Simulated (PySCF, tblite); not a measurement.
# 2-cyanoacetamide (C₃H₄N₂O): isotopologues and vibrational averages

How do isotopes change the rotational constants and shieldings of 2-cyanoacetamide (C₃H₄N₂O) (`N#CCC(N)=O`)?

Computed with tblite 0.8.0 (tight binding) and PySCF 2.14.0 (DFT, with response routines of our own); each step states its level. Atoms count from 0 throughout.

### 1 The starting structure

10 atoms, charge 0, multiplicity 1; geometry from: force field or distance geometry start.

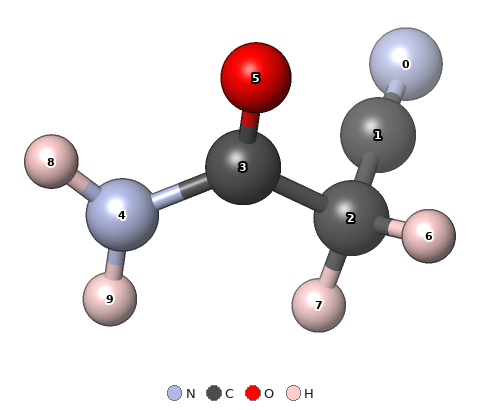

The starting geometry (nitrogen light blue, carbon dark grey, oxygen red, hydrogen pink), atoms numbered.

### 2 GFN2-xTB relaxation, lowest of a short conformer search

Job settings and geometry (Å):

```
{"job": {"xc": "GFN2-xTB", "basis": "xTB", "kind": "relax"}, "charge": 0, "multiplicity": 1}
N      2.317000    -1.275000     1.140300
C      1.597300    -0.437500     0.569200
C      0.832300     0.547400    -0.063400
C     -0.398600    -0.142700    -0.652300
N     -1.649100    -0.068100     0.097300
O     -0.301500    -0.874800    -1.671100
H      1.370700     1.104200    -0.873800
H      0.452100     1.254900     0.739800
H     -2.363800    -0.760300    -0.197500
H     -1.820900     0.670500     0.821400
```

Run with:

```
OMP_NUM_THREADS=1 python ens_run.py task.json out
```

One launch serves the whole session.

The log of the run:

```text
step      E/eV     max force
  0    -497.68162   10.478
  1    -495.01805   47.321
  2    -498.41972    6.005
  3    -498.56505    3.431
  4    -498.71243    0.971
  5    -498.73676    0.727
  6    -498.74625    0.554
  7    -498.75797    0.245
  8    -498.76249    0.284
  9    -498.77074    0.363
 10    -498.77525    0.230
 11    -498.78026    0.231
 12    -498.78429    0.220
 13    -498.78761    0.234
 14    -498.79007    0.158
 15    -498.79253    0.150
 16    -498.79524    0.216
 17    -498.79748    0.199
 18    -498.79876    0.095
 19    -498.79978    0.104
 20    -498.80124    0.200
 21    -498.80332    0.285
 22    -498.80562    0.248
 23    -498.80751    0.126
 24    -498.80866    0.104
 25    -498.80937    0.120
 26    -498.80985    0.129
 27    -498.81035    0.085
 28    -498.81089    0.080
 29    -498.81144    0.119
 30    -498.81194    0.126
 31    -498.81245    0.091
 32    -498.81304    0.077
 33    -498.81381    0.105
 34    -498.81467    0.133
 35    -498.81548    0.113
 36    -498.81631    0.088
 37    -498.81748    0.133
 38    -498.81954    0.230
 39    -498.82262    0.294
 40    -498.82621    0.310
 41    -498.83043    0.194
 42    -498.82955    0.527
 43    -498.83377    0.546
 44    -498.82380    1.209
 45    -498.83695    0.121
 46    -498.83864    0.200
 47    -498.84016    0.252
 48    -498.84642    0.475
 49    -498.85114    0.318
 50    -498.85655    0.428
 51    -498.86243    0.449
 52    -498.86977    0.195
 53    -498.87333    0.435
 54    -498.87631    0.383
 55    -498.87671    0.535
 56    -498.87959    0.162
 57    -498.88059    0.164
 58    -498.88244    0.241
 59    -498.88496    0.177
 60    -498.88665    0.226
 61    -498.88758    0.108
 62    -498.88800    0.157
 63    -498.88847    0.064
 64    -498.88869    0.044
 65    -498.88883    0.043
 66    -498.88894    0.059
 67    -498.88907    0.048
 68    -498.88926    0.071
 69    -498.88938    0.090
 70    -498.88962    0.102
 71    -498.88990    0.079
 72    -498.89027    0.055
 73    -498.89071    0.055
 74    -498.89113    0.069
 75    -498.89148    0.142
 76    -498.89177    0.084
 77    -498.89206    0.039
 78    -498.89225    0.051
 79    -498.89231    0.050
 80    -498.89237    0.032
 81    -498.89243    0.017
 82    -498.89247    0.017
 83    -498.89251    0.018
 84    -498.89253    0.026
 85    -498.89255    0.019
 86    -498.89257    0.012
 87    -498.89258    0.013
 88    -498.89261    0.016
 89    -498.89262    0.011
 90    -498.89262    0.008
 91    -498.89263    0.006
 92    -498.89263    0.004
 93    -498.89263    0.002
```

The energy fell by 1.211 eV, and the atoms moved 0.81 Å (root mean square).

### 3 Tight optimisation and Hessian

Job settings and geometry (Å):

```
{"job": {"xc": "PBE0", "basis": "pcSseg-1", "grid": 2, "temperatures": [350, 1000], "kind": "geom"}, "charge": 0, "multiplicity": 1}
N      1.585881    -0.840393     1.816669
C      1.281416    -0.230927     0.897584
C      0.851817     0.515789    -0.249149
C     -0.522770     0.064333    -0.775614
N     -1.362119    -0.386601     0.177330
O     -0.817878     0.157417    -1.940024
H      1.579809     0.415110    -1.057616
H      0.776644     1.575133     0.015519
H     -2.271386    -0.717194    -0.101853
H     -1.065883    -0.534051     1.127040
```

The log of the run:

```text
step   0  E = -8192.8418956 eV  max force = 0.94710
step   1  E = -8192.8704290 eV  max force = 0.57792
step   2  E = -8192.8669771 eV  max force = 1.33627
step   3  E = -8192.8452619 eV  max force = 0.92431
step   4  E = -8192.8818731 eV  max force = 0.24991
step   5  E = -8192.8858467 eV  max force = 0.16883
step   6  E = -8192.8865751 eV  max force = 0.46391
step   7  E = -8192.8883788 eV  max force = 0.24605
step   8  E = -8192.8898176 eV  max force = 0.10545
step   9  E = -8192.8925850 eV  max force = 0.13188
step  10  E = -8192.8942381 eV  max force = 0.22700
step  11  E = -8192.8948379 eV  max force = 0.08019
step  12  E = -8192.8950617 eV  max force = 0.07728
step  13  E = -8192.8952402 eV  max force = 0.03944
step  14  E = -8192.8952900 eV  max force = 0.03304
step  15  E = -8192.8953190 eV  max force = 0.03367
step  16  E = -8192.8953313 eV  max force = 0.01558
step  17  E = -8192.8953377 eV  max force = 0.00649
step  18  E = -8192.8953433 eV  max force = 0.00512
step  19  E = -8192.8953442 eV  max force = 0.00788
step  20  E = -8192.8953447 eV  max force = 0.00120
step  21  E = -8192.8953447 eV  max force = 0.00120
step  22  E = -8192.8953448 eV  max force = 0.00010
harmonic wavenumbers (cm-1): 56.7 161.0 350.2 364.4 401.6 502.5 508.8 588.8 677.3 862.9 946.6 985.6 1107.1 1218.7 1300.1 1373.0 1428.5 1614.3 1838.1 2380.8 3087.9 3136.9 3587.1 3719.2
```

It took 5.6 min on 1 thread of AMD EPYC 9R45, shared host; peak memory 0.64 GiB.

### 4 Displacements along the modes, parent

Job settings and geometry (Å):

```
{"job": {"xc": "PBE0", "basis": "pcSseg-1", "grid": 2, "temperatures": [350, 1000], "kind": "vib", "mass_numbers": [14, 12, 12, 12, 14, 16, 1, 1, 1, 1]}, "charge": 0, "multiplicity": 1}
N      1.523752    -0.564056     2.024512
C      1.262538    -0.095818     1.003414
C      0.865438     0.464065    -0.273780
C     -0.577576     0.181708    -0.719038
N     -1.328630    -0.559110     0.120265
O     -0.964867     0.625175    -1.775860
H      1.525094     0.088563    -1.064168
H      0.989246     1.552726    -0.255783
H     -2.281635    -0.759703    -0.147539
H     -0.977829    -0.914932     0.997866
```

The log of the run:

```text
mode    cm-1    km/mol   phi_rrr   E(+)/cm-1  E(-)/cm-1
  1     56.70    18.95      -0.2      15.96      16.10
  2    160.95    16.69     -28.4      28.90      30.81
  3    350.16   212.27      13.4     101.31     100.02
  4    364.37     7.18       0.4      67.82      67.85
  5    401.56     5.91      27.8      73.49      71.52
  6    502.54     8.38     -17.1      89.96      91.09
  7    508.75    11.46       1.7      95.74      95.62
  8    588.77    11.06      -0.8     106.26     106.47
  9    677.29    12.66       1.9     124.14     124.02
 10    862.95     6.72    -134.6     150.61     160.32
 11    946.57     5.52      -0.1     170.67     170.65
 12    985.57     0.79    -181.0     171.04     184.14
 13   1107.09     0.75      82.9     202.84     196.99
 14   1218.70     0.20      -0.4     219.85     219.88
 15   1300.05    17.12     -64.6     232.30     237.07
 16   1373.02   136.68    -105.7     243.43     251.14
 17   1428.49     3.84     -44.7     255.62     258.83
 18   1614.30   143.93    -132.5     286.22     295.73
 19   1838.14   427.07    -473.8     314.60     348.69
 20   2380.84    12.64     611.1     451.46     407.49
 21   3087.95     2.98   -1326.8     510.75     606.15
 22   3136.87     3.84     -13.9     567.02     568.03
 23   3587.13    62.58    1595.1     706.34     591.67
 24   3719.18    94.30    -147.3     667.80     678.32
```

Wall time 4.7 min (1 thread of AMD EPYC 9R45, shared host); peak memory 0.64 GiB.

### 5 Displacements along the modes, 2H at atom 6

Changed since step 4:

```diff
@@ -1,2 +1,2 @@
-{"job": {"xc": "PBE0", "basis": "pcSseg-1", "grid": 2, "temperatures": [350, 1000], "kind": "vib", "mass_numbers": [14, 12, 12, 12, 14, 16, 1, 1, 1, 1]}, "charge": 0, "multiplicity": 1}
+{"job": {"xc": "PBE0", "basis": "pcSseg-1", "grid": 2, "temperatures": [350, 1000], "kind": "vib", "mass_numbers": [14, 12, 12, 12, 14, 16, 2, 1, 1, 1]}, "charge": 0, "multiplicity": 1}
 N      1.523752    -0.564056     2.024512
```

The log of the run:

```text
mode    cm-1    km/mol   phi_rrr   E(+)/cm-1  E(-)/cm-1
  1     54.57    17.96      -0.4      14.63      14.75
  2    160.43    16.61      28.4      30.71      28.80
  3    339.72     9.40      -2.9      63.01      63.21
  4    351.06   209.68      15.2     100.97      99.53
  5    398.80     6.09     -24.5      71.13      72.87
  6    486.66     9.50      -2.3      89.45      89.69
  7    503.12     8.54       9.7      91.09      90.48
  8    584.21    10.02      -1.3     105.58     105.51
  9    662.53    14.20      12.9     122.81     121.85
 10    821.69     3.94      78.7     150.83     145.17
 11    863.03     3.24     -15.3     154.79     155.95
 12    918.17     4.83       9.6     165.66     164.93
 13   1059.61     0.34      58.7     192.96     188.77
 14   1112.65     0.74      69.2     203.15     198.27
 15   1242.17    31.03     -46.7     222.59     226.02
 16   1294.83     4.06      18.5     234.41     233.17
 17   1378.38   113.52     105.7     252.13     244.45
 18   1614.19   145.33     132.8     295.72     286.19
 19   1837.53   427.95     476.1     348.66     314.41
 20   2284.88     2.07    1216.9     457.99     370.58
 21   2380.90    12.59    -608.4     407.60     451.37
 22   3113.50     3.49    1948.0     635.94     496.13
 23   3587.13    62.61    1595.1     706.34     591.67
 24   3719.18    94.31    -147.3     667.80     678.31
```

It took 4.8 min on 1 thread of AMD EPYC 9R45, shared host; peak memory 0.65 GiB.

### 6 Vibrational averages by isotopologue

Job settings and geometry (Å):

```
{"job": {"xc": "PBE0", "basis": "pcSseg-1", "grid": 2, "temperatures": [350, 1000], "kind": "iso"}, "charge": 0, "multiplicity": 1}
N      1.523752    -0.564056     2.024512
C      1.262538    -0.095818     1.003414
C      0.865438     0.464065    -0.273780
C     -0.577576     0.181708    -0.719038
N     -1.328630    -0.559110     0.120265
O     -0.964867     0.625175    -1.775860
H      1.525094     0.088563    -1.064168
H      0.989246     1.552726    -0.255783
H     -2.281635    -0.759703    -0.147539
H     -0.977829    -0.914932     0.997866
```

The log of the run:

```text
parent
  Be/MHz 9340.412 2379.587 1918.827
  B0/MHz 9255.287 2364.806 1907.221
  ZPE/cm-1 16099.0
  <sigma>(0 K)/ppm -51.397 62.307 157.583 20.118 143.216 -103.285 27.872 27.873 26.295 25.017
2H at atom 6
  Be/MHz 8806.655 2371.225 1900.339
  B0/MHz 8728.452 2356.603 1888.866
  ZPE/cm-1 15384.5
  <sigma>(0 K)/ppm -51.409 62.293 157.796 20.116 143.154 -103.303 28.017 27.883 26.295 25.015
```

Rotational constants (MHz) at equilibrium and in the ground state:

```csv
isotopologue,Be,B0,zero-point change (cm⁻¹)
parent,"9340.4, 2379.6, 1918.8","9255.3, 2364.8, 1907.2",0.0
2H at atom 6,"8806.7, 2371.2, 1900.3","8728.5, 2356.6, 1888.9",-714.5
```

Shieldings of the first species (ppm): at equilibrium, the vibrational parts at 0 K, and the averages:

```csv
atom,equilibrium,anharmonic,harmonic,0 K,350 K,1000 K
N0,-45.31,1.55,-7.64,-51.40,-53.12,-60.34
C1,63.65,0.91,-2.25,62.31,62.46,62.57
C2,161.27,-0.30,-3.39,157.58,156.31,152.47
C3,23.70,-0.65,-2.94,20.12,18.11,11.21
N4,149.24,0.85,-6.87,143.22,143.72,143.77
O5,-83.46,-3.86,-15.96,-103.29,-120.37,-171.88
H6,28.56,-0.01,-0.67,27.87,27.79,27.43
H7,28.56,-0.01,-0.67,27.87,27.78,27.43
H8,26.76,0.19,-0.66,26.29,26.35,26.45
H9,25.36,0.30,-0.64,25.02,25.28,25.97
```

Isotope effects on the shieldings at 0 K (ppb; positive means more shielded):

| atom | 2H at atom 6 |
| --- | --- |
| N0 | -13 |
| C1 | -14 |
| C2 | 213 |
| C3 | -2 |
| N4 | -63 |
| O5 | -18 |
| H6 | 145 |
| H7 | 10 |
| H8 | 1 |
| H9 | -2 |

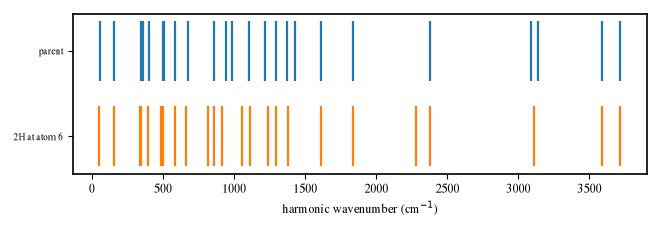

Harmonic wavenumbers of each isotopologue.

### 7 Outcome

| quantity | value |
| --- | --- |
| point group | Cs |
| B0 of the first species | 9255.3, 2364.8, 1907.2 MHz |
| zero-point energy | 16099 cm⁻¹ |
| zero-point change of σ(O5) | -19.82 ppm |

What this shows: Zero-point motion changes the shielding of O5 most, by -19.82 ppm. The largest secondary isotope effect is 213 ppb on C2, 1 bond from the change (2H at atom 6). The job flags a low mode; perturbation theory is less sure for low modes. Internal rotors are held in one well.
